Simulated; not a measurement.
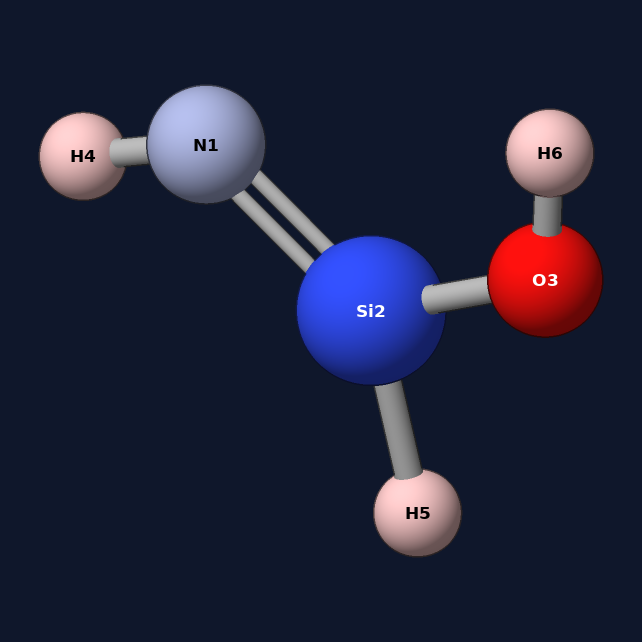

The questions are on Mulliken charges. Geometry: moved along internal coordinates away from the minimum. Method: RKS PBE-D4/def2-TZVPP.

List the Mulliken charges.

```tsv
atom	value (e)
N1	−0.49
Si2	0.47
O3	−0.28
H4	0.15
H5	−0.06
H6	0.22
```

Mulliken values depend strongly on the basis set and can even reverse the polarity of a bond.

Run time: the PBE-D4/def2-TZVPP run behind this (6 atoms in its input) took 1.7 s of wall time on 2 threads (processor not recorded). The program was a development build.
